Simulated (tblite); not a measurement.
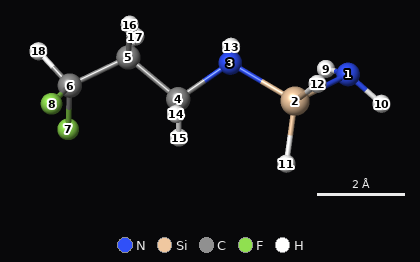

**Figure 1.** The starting structure (ball-and-stick view, seen at a tilt; atoms are numbered from 1 in the order of the input).

# Geometry relaxation of C₃H₁₀F₂N₂Si (part 1 of 2)

System: C₃H₁₀F₂N₂Si, SMILES N[SiH2]NCCC(F)F.
Method: GFN2-xTB geometry optimisation, gas phase (tblite 0.8.0).

It belongs to a series of runs on one base structure; here: constitutional isomer.

### Input
```
{"job": {"kind": "relax", "xc": "GFN2-xTB", "basis": "xTB"}, "charge": 0, "multiplicity": 1}
N      3.404500     0.869500    -0.054000
Si     2.246700    -0.503700    -0.255100
N      0.671500     0.059400     0.271100
C     -0.430400    -0.382200    -0.582600
C     -1.673600     0.214300     0.060000
C     -2.943600    -0.119100    -0.657000
F     -2.863100     0.355100    -1.970500
F     -3.327900    -1.417300    -0.584900
H      2.890800     1.740500    -0.365300
H      4.243300     0.747000    -0.642800
H      2.207600    -0.999800    -1.625700
H      2.706800    -1.541700     0.702300
H      0.658600     1.120300     0.205600
H     -0.451300    -1.510900    -0.458100
H     -0.314100    -0.176100    -1.634600
H     -1.732200    -0.248100     1.092700
H     -1.558600     1.308400     0.113900
H     -3.743800     0.490800    -0.156200
```

The first line tells a small driver script what to run in tblite; the rest is the geometry in Å.

Run as:
```bash
OMP_NUM_THREADS=1 python <driver script> task.json out
```

### What the program printed
```
step      E/eV     max force
  0    -777.62374    2.322
  1    -777.95477    1.275
  2    -778.07749    0.815
  3    -778.12738    0.697
  4    -778.15858    0.446
  5    -778.17544    0.369
  6    -778.19150    0.450
  7    -778.20818    0.361
  8    -778.22101    0.238
  9    -778.23113    0.271
 10    -778.24049    0.242
 11    -778.24906    0.316
 12    -778.25595    0.228
 13    -778.26038    0.167
 14    -778.26352    0.134
 15    -778.26685    0.194
 16    -778.26990    0.155
 17    -778.27209    0.099
 18    -778.27390    0.091
 19    -778.27572    0.130
 20    -778.27764    0.146
 21    -778.27960    0.115
 22    -778.28154    0.113
 23    -778.28355    0.140
 24    -778.28592    0.166
 25    -778.28878    0.126
 26    -778.29198    0.153
 27    -778.29540    0.164
 28    -778.29868    0.161
 29    -778.30172    0.143
 30    -778.30458    0.143
 31    -778.30763    0.171
 32    -778.31076    0.178
 33    -778.31492    0.173
 34    -778.31814    0.178
 35    -778.32202    0.153
 36    -778.32557    0.121
 37    -778.32810    0.119
 38    -778.32848    0.304
 39    -778.33216    0.142
 40    -778.33405    0.126
 41    -778.33741    0.088
 42    -778.33822    0.090
 43    -778.34062    0.074
 44    -778.34190    0.086
 45    -778.34325    0.073
 46    -778.34410    0.083
 47    -778.34481    0.105
 48    -778.34574    0.086
 49    -778.34677    0.085
 50    -778.34782    0.079
 51    -778.34885    0.091
 52    -778.35071    0.100
 53    -778.35272    0.086
 54    -778.35429    0.080
 55    -778.35526    0.089
 56    -778.35569    0.119
 57    -778.35668    0.066
 58    -778.35723    0.058
 59    -778.35796    0.051
 60    -778.35853    0.052
 61    -778.35951    0.059
 62    -778.36034    0.058
 63    -778.36143    0.063
 64    -778.36262    0.071
 65    -778.36429    0.100
 66    -778.36619    0.114
 67    -778.36767    0.087
 68    -778.36870    0.063
 69    -778.36978    0.079
 70    -778.37103    0.091
 71    -778.37242    0.088
 72    -778.37388    0.076
 73    -778.37541    0.084
 74    -778.37692    0.112
 75    -778.37826    0.091
 76    -778.37958    0.104
 77    -778.38085    0.083
 78    -778.38190    0.073
 79    -778.38256    0.057
 80    -778.38306    0.055
 81    -778.38354    0.043
 82    -778.38424    0.066
 83    -778.38491    0.085
 84    -778.38580    0.089
 85    -778.38673    0.070
 86    -778.38755    0.080
 87    -778.38823    0.061
 88    -778.38888    0.062
 89    -778.38980    0.067
 90    -778.39049    0.073
 91    -778.39127    0.058
 92    -778.39178    0.082
 93    -778.39264    0.111
 94    -778.39391    0.139
 95    -778.38696    0.422
 96    -778.39714    0.155
 97    -778.39921    0.095
 98    -778.40113    0.211
 99    -778.40429    0.068
100    -778.40636    0.065
101    -778.40919    0.153
102    -778.41086    0.131
103    -778.41166    0.072
104    -778.41336    0.062
105    -778.41452    0.062
106    -778.41559    0.058
107    -778.41610    0.074
108    -778.41665    0.067
109    -778.41748    0.046
110    -778.41811    0.085
111    -778.41885    0.075
112    -778.41936    0.046
113    -778.41972    0.043
114    -778.42004    0.046
115    -778.42041    0.050
116    -778.42083    0.049
117    -778.42134    0.051
118    -778.42199    0.093
119    -778.42272    0.088
120    -778.42356    0.085
121    -778.42424    0.058
122    -778.42487    0.081
123    -778.42549    0.077
124    -778.42653    0.096
125    -778.42820    0.113
126    -778.43090    0.115
127    -778.43284    0.255
128    -778.43600    0.141
129    -778.43750    0.095
130    -778.43977    0.117
131    -778.44159    0.125
132    -778.44403    0.156
133    -778.44593    0.090
134    -778.44675    0.127
135    -778.44800    0.114
136    -778.44925    0.129
137    -778.45021    0.098
138    -778.45109    0.057
139    -778.45154    0.063
140    -778.45185    0.055
141    -778.45213    0.051
142    -778.45247    0.044
143    -778.45288    0.043
144    -778.45335    0.083
145    -778.45407    0.071
146    -778.45528    0.061
147    -778.45595    0.055
148    -778.45663    0.051
149    -778.45717    0.065
150    -778.45766    0.045
151    -778.45825    0.050
152    -778.45893    0.058
153    -778.45938    0.054
154    -778.45992    0.042
155    -778.46031    0.044
156    -778.46075    0.051
157    -778.46124    0.051
158    -778.46181    0.057
159    -778.46233    0.051
160    -778.46274    0.056
161    -778.46307    0.039
162    -778.46338    0.037
163    -778.46368    0.041
164    -778.46391    0.037
165    -778.46408    0.022
166    -778.46420    0.022
167    -778.46432    0.020
168    -778.46445    0.026
169    -778.46456    0.022
170    -778.46464    0.020
171    -778.46469    0.014
172    -778.46473    0.017
173    -778.46477    0.017
174    -778.46481    0.016
175    -778.46485    0.013
176    -778.46488    0.015
177    -778.46491    0.013
178    -778.46492    0.016
179    -778.46494    0.013
180    -778.46495    0.009
```

### Trajectory as extended XYZ (Å, eV, eV/Å), 12 of the 181 frames kept, from step=0 to step=180
```
18
Properties=species:S:1:pos:R:3:forces:R:3 step=0 energy=-777.62374
N     3.4045    0.8695   -0.0540   -1.4700  -0.0780  -1.2850
Si    2.2467   -0.5037   -0.2551    1.1670   0.5940   1.0490
N     0.6715    0.0594    0.2711    0.6320   1.7160  -1.4310
C    -0.4304   -0.3822   -0.5826    0.2530  -1.5930   1.5840
C    -1.6736    0.2143    0.0600    0.4360  -0.8530   0.8220
C    -2.9436   -0.1191   -0.6570   -1.0200   1.4470   0.0320
F    -2.8631    0.3551   -1.9705   -0.2890  -1.0210   0.8800
F    -3.3279   -1.4173   -0.5849    0.4350   0.4990  -0.6060
H     2.8908    1.7405   -0.3653    1.1850  -1.0550   0.4410
H     4.2433    0.7470   -0.6428   -0.7050   0.2900   0.6000
H     2.2076   -0.9998   -1.6257    0.0010  -0.0890  -0.2100
H     2.7068   -1.5417    0.7023   -0.2190   0.2870  -0.3270
H     0.6586    1.1203    0.2056    0.0540  -1.4940   0.4730
H    -0.4513   -1.5109   -0.4581   -0.1290   1.0400  -0.2950
H    -0.3141   -0.1761   -1.6346   -0.0830   0.3500  -0.3660
H    -1.7322   -0.2481    1.0927   -0.0100   0.8050  -0.9110
H    -1.5586    1.3084    0.1139   -0.1920  -0.3970   0.0900
H    -3.7438    0.4908   -0.1562   -0.0450  -0.4490  -0.5410
18
Properties=species:S:1:pos:R:3:forces:R:3 step=16 energy=-778.26990
N     3.3575    0.8447   -0.1556   -0.0010   0.0150   0.0090
Si    2.3076   -0.5133   -0.3308    0.0590   0.0590   0.1310
N     0.7511    0.1009    0.0829   -0.0080  -0.0060  -0.0660
C    -0.4516   -0.3917   -0.5412   -0.0670   0.0500   0.0200
C    -1.6911    0.2163    0.1231   -0.0730   0.0240   0.0050
C    -2.9745   -0.0813   -0.6372    0.0130  -0.0240   0.0000
F    -2.8732    0.2896   -1.9397   -0.0390  -0.0040   0.0500
F    -3.2519   -1.4079   -0.6453    0.0300  -0.0040  -0.0200
H     3.0022    1.7688   -0.3423    0.0330  -0.0210  -0.0480
H     4.3082    0.7747   -0.4773   -0.0410  -0.0440   0.0670
H     2.3012   -1.1258   -1.6618    0.0020  -0.0110  -0.1440
H     2.7015   -1.5056    0.6695    0.0240  -0.0380   0.0220
H     0.6972    1.0857    0.2959   -0.0360  -0.0090  -0.0650
H    -0.4578   -1.4811   -0.4448   -0.0400   0.0640  -0.0060
H    -0.4922   -0.1479   -1.6152    0.0480  -0.0220   0.0290
H    -1.8105   -0.1578    1.1404    0.0540   0.0250   0.0080
H    -1.5774    1.3033    0.1534   -0.0160  -0.0220   0.0390
H    -3.8552    0.4346   -0.2154    0.0560  -0.0320  -0.0320
18
Properties=species:S:1:pos:R:3:forces:R:3 step=33 energy=-778.31492
N     3.3428    0.8378   -0.0751    0.1610   0.0030  -0.0630
Si    2.2948   -0.5065   -0.3546    0.0260   0.0720   0.1040
N     0.7458    0.1525    0.0080   -0.0480   0.0280   0.0110
C    -0.4828   -0.3478   -0.5487    0.0000  -0.0250  -0.0620
C    -1.7120    0.2494    0.1494    0.0110  -0.0230  -0.0510
C    -2.9849   -0.1200   -0.6009    0.0540   0.0130   0.0260
F    -2.9311    0.3144   -1.8878   -0.0400  -0.0440   0.0600
F    -3.1267   -1.4683   -0.6616   -0.0690   0.0820  -0.0280
H     3.1343    1.7037   -0.5503    0.0360  -0.0370   0.0290
H     4.3338    0.6586   -0.1463   -0.1340   0.0320   0.0610
H     2.3499   -1.0491   -1.7167   -0.0090  -0.0760  -0.1190
H     2.6803   -1.5274    0.6205   -0.0700  -0.0060  -0.0090
H     0.7192    1.1542    0.1233   -0.0180   0.0450   0.0070
H    -0.4883   -1.4331   -0.4473    0.0170  -0.0690   0.0620
H    -0.5640   -0.1259   -1.6228    0.0200   0.0490  -0.0520
H    -1.7902   -0.1220    1.1728    0.0170   0.0770  -0.0440
H    -1.6202    1.3386    0.1583   -0.0770  -0.0490   0.0570
H    -3.9094    0.2971   -0.1614    0.1220  -0.0720   0.0100
18
Properties=species:S:1:pos:R:3:forces:R:3 step=49 energy=-778.34677
N     3.3699    0.8272   -0.0463    0.0290   0.0110   0.0030
Si    2.2725   -0.4605   -0.3900   -0.0040  -0.0030   0.0510
N     0.7389    0.2575   -0.0842   -0.0110   0.0110  -0.0190
C    -0.4821   -0.3052   -0.5937   -0.0290   0.0040   0.0010
C    -1.7108    0.2500    0.1367   -0.0200   0.0240   0.0160
C    -2.9992   -0.1772   -0.5477    0.0140   0.0070   0.0030
F    -3.0621    0.3303   -1.8069   -0.0100  -0.0430   0.0150
F    -3.0679   -1.5240   -0.6813   -0.0190   0.0130  -0.0010
H     3.4027    1.6072   -0.6862    0.0060  -0.0570   0.0630
H     4.3079    0.5799    0.2215   -0.0280  -0.0150  -0.0380
H     2.3679   -1.0048   -1.7573    0.0280   0.0020  -0.0240
H     2.5035   -1.5356    0.5777    0.0040   0.0530  -0.0010
H     0.7119    1.2659   -0.0419   -0.0370  -0.0210  -0.0330
H    -0.4406   -1.3868   -0.4483    0.0350   0.0050  -0.0390
H    -0.6021   -0.1160   -1.6710   -0.0060   0.0110  -0.0180
H    -1.7178   -0.0940    1.1707   -0.0270  -0.0050  -0.0010
H    -1.6883    1.3413    0.1313    0.0270   0.0230   0.0020
H    -3.9129    0.1510   -0.0242    0.0500  -0.0180   0.0190
18
Properties=species:S:1:pos:R:3:forces:R:3 step=65 energy=-778.36429
N     3.4158    0.7863    0.0338   -0.0480  -0.0370   0.0720
Si    2.2494   -0.4136   -0.3919    0.0640   0.0050   0.0480
N     0.7221    0.3579   -0.2365    0.0420  -0.0100   0.0050
C    -0.4973   -0.2545   -0.6858    0.0070   0.0410  -0.0150
C    -1.7011    0.2449    0.1222   -0.0460   0.0100  -0.0240
C    -3.0127   -0.2308   -0.4777   -0.0370  -0.0330   0.0250
F    -3.1957    0.2772   -1.7237    0.0430  -0.0040  -0.0070
F    -3.0485   -1.5781   -0.6176    0.0270  -0.0140   0.0160
H     3.6018    1.5370   -0.6094   -0.0490   0.0560  -0.0460
H     4.2926    0.4364    0.3789    0.0310  -0.0040   0.0250
H     2.4635   -0.9661   -1.7391   -0.0080  -0.0700  -0.0710
H     2.3516   -1.4686    0.6177   -0.0290   0.0000  -0.0160
H     0.6884    1.3642   -0.2862   -0.0030   0.0240  -0.0100
H    -0.3967   -1.3345   -0.5627   -0.0110   0.0250  -0.0200
H    -0.6910   -0.0506   -1.7490    0.0230  -0.0120  -0.0380
H    -1.6328   -0.0993    1.1548   -0.0050   0.0190  -0.0300
H    -1.7293    1.3367    0.1113    0.0580   0.0040   0.0420
H    -3.8888    0.0618    0.1197   -0.0600  -0.0010   0.0410
18
Properties=species:S:1:pos:R:3:forces:R:3 step=82 energy=-778.38424
N     3.3894    0.7322    0.1326   -0.0190  -0.0080   0.0150
Si    2.2339   -0.4446   -0.3729   -0.0260   0.0390   0.0260
N     0.7429    0.4103   -0.3813   -0.0060  -0.0470  -0.0460
C    -0.4942   -0.1817   -0.8079   -0.0120   0.0000  -0.0030
C    -1.6603    0.2566    0.0918   -0.0010  -0.0020   0.0170
C    -2.9980   -0.2581   -0.4100    0.0070  -0.0360   0.0160
F    -3.2531    0.1614   -1.6752    0.0200   0.0100   0.0050
F    -3.0188   -1.6135   -0.4554    0.0100  -0.0020  -0.0150
H     3.4721    1.5913   -0.3878    0.0020  -0.0350   0.0040
H     4.3081    0.3920    0.3628   -0.0360   0.0220  -0.0120
H     2.5287   -1.0729   -1.6760    0.0040  -0.0070  -0.0190
H     2.1828   -1.4693    0.6709    0.0090   0.0070   0.0010
H     0.7454    1.4118   -0.4901    0.0210   0.0170   0.0230
H    -0.3878   -1.2652   -0.7455   -0.0070  -0.0080  -0.0350
H    -0.7356    0.0780   -1.8492    0.0150  -0.0010   0.0120
H    -1.5065   -0.1284    1.0995    0.0170   0.0300   0.0310
H    -1.7114    1.3455    0.1357    0.0120   0.0170  -0.0190
H    -3.8463    0.0607    0.2168   -0.0100   0.0040   0.0010
```

The GFN2-xTB geometry optimisation behind this (18 atoms in its input) needed 2 s of wall time on one thread of Arm Neoverse N1, with a peak memory of 0.18 GiB. The host was shared with other jobs.
